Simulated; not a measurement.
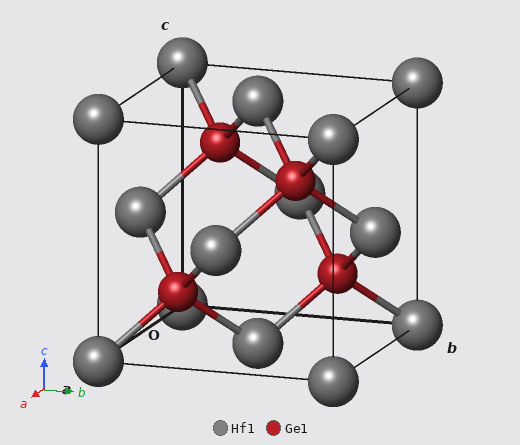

One unit cell; atoms that symmetry makes equivalent share a colour (atoms on faces, edges and corners are repeated). Crystal: HfGe, coordinates from a relaxation (final pressure about 6 GPa) with DFT PBE, scalar-relativistic, plane waves, PAW; the starting structure was generated, so it need not be a known form of this composition. All values are computed from the atomic coordinates in the standard setting (tolerance 0.002 Å).

a = 5.944 Å, b = 5.944 Å, c = 5.944 Å, α = 90.00°, β = 90.00°, γ = 90.00°; space group No. 216, F-43m.

One atom of each site: Hf1 (0, 0, 0); Ge1 (1/4, 1/4, 3/4).

Q: Give the multiplicity, Wyckoff letter and site symmetry of each site.

A:
```
site  Wyckoff  symmetry
 Hf1       4a      -43m
 Ge1       4d      -43m
```

Q: How many free positional parameters does the structure have?

A: 0: Hf1 0, Ge1 0.

Time and hardware: the PBE cell relaxation behind this (2 atoms in its input) needed 49 s of wall time on one thread (processor not recorded). The program was a development build.
